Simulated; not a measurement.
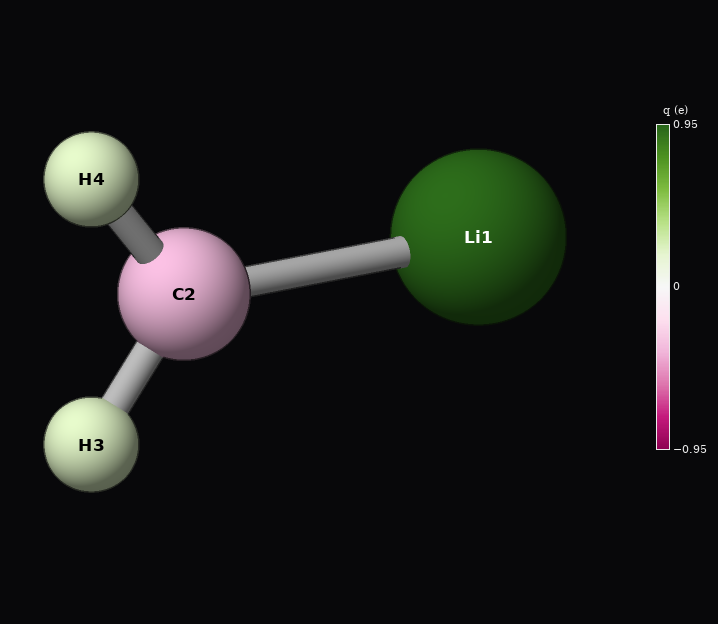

Atoms are coloured by their Mulliken charges. State: charge +1, singlet. Computed geometry: PBE0-D4/def2-TZVP optimisation. No frequency run is at hand to confirm it as a minimum. Properties computed with RKS PBE0-D4/def2-TZVP.

List the Mulliken charges.

| atom | value (e) |
| --- | --- |
| Li1 | 0.92 |
| C2 | −0.36 |
| H3 | 0.22 |
| H4 | 0.22 |

Mulliken values depend strongly on the basis set and can even reverse the polarity of a bond.

The PBE0-D4/def2-TZVP run behind this (4 atoms in its input) took 2.4 s (wall time) on 2 threads of Arm Neoverse V2. The host was shared, so the time is rough. The program was a development build.
